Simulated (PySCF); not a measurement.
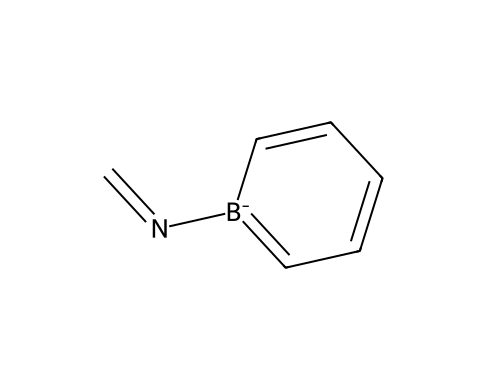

Charge −1, singlet.

Give its SMILES.

C=N[b-]1ccccc1

What is the molecular formula?

C6H7BN, charge -1.

The parts below concern this one geometry. Atoms keep their numbers from picture to picture. The geometry was computed by an optimisation with GFN2-xTB. No frequency run is at hand to confirm it as a minimum.

### Electronic properties

No frequency run is at hand to confirm it as a minimum. Properties computed with PBE0/pcSseg-1, gas phase (PySCF 2.14.0).

What is the HOMO energy (Kohn–Sham orbital)?

−0.26 eV.

### NMR shielding

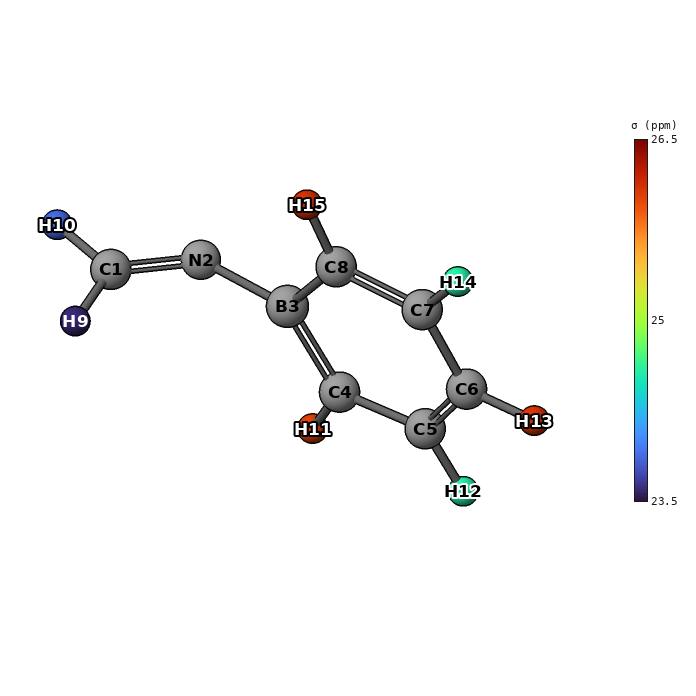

Atoms are coloured by their isotropic NMR shieldings (H only, the others grey). No frequency run is at hand to confirm it as a minimum. Properties computed with GIAO PBE0/pcSseg-1 NMR shielding, non-relativistic, gas phase (PySCF 2.14.0).

List the isotropic NMR shieldings of the H atoms.

```tsv
atom	σ (ppm)
H9	23.60
H10	23.86
H11	26.03
H12	24.58
H13	26.08
H14	24.59
H15	26.12
```

### Quadrupole coupling

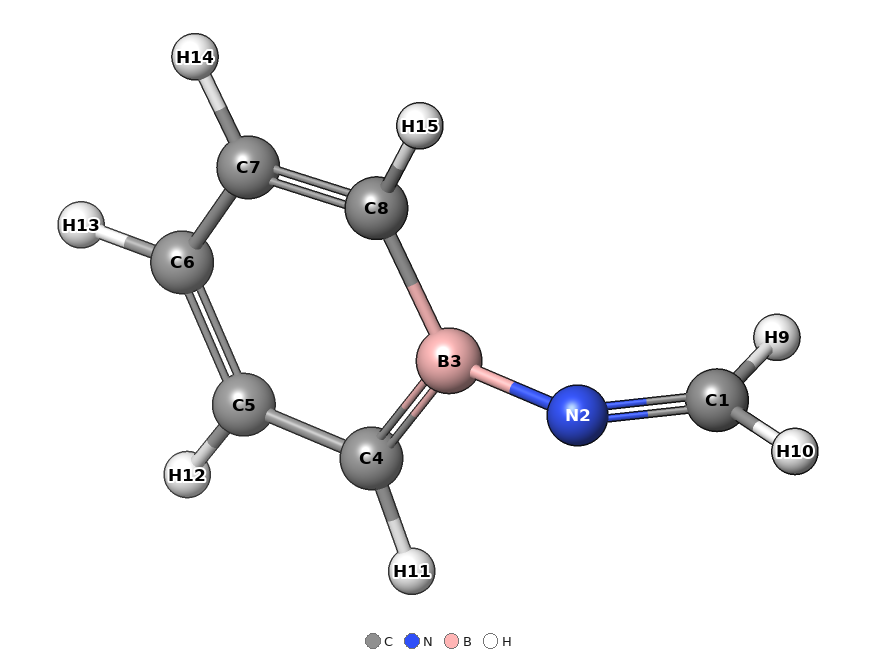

No frequency run is at hand to confirm it as a minimum. Electric field gradients from the ground-state density, PBE0/pcSseg-1 (PySCF 2.14.0), non-relativistic apart from any core potentials.

Give the largest field-gradient component, the quadrupole coupling constant and the asymmetry for 14N at N2 (Q = 20.44 mb), 11B at B3 (Q = 40.59 mb), 2H at H9 (Q = 2.86 mb), 2H at H10 (Q = 2.86 mb).

| atom | V_zz (a.u.) | e²qQ/h (MHz) | η |
| --- | --- | --- | --- |
| N2 | −1.165 | −5.59 | 0.99 |
| B3 | 0.291 | 2.78 | 0.56 |
| H9 | 0.275 | 0.185 | 0.04 |
| H10 | 0.297 | 0.199 | 0.04 |

The geometry is semi-empirical. Around B such bond lengths and angles can be off by a tenth of an ångström or more and by several degrees, and values that hang on the shape move with them.

Cost: the PBE0/pcSseg-1 NMR shielding run behind this (15 atoms in its input) took 18 s on one thread (processor not recorded).
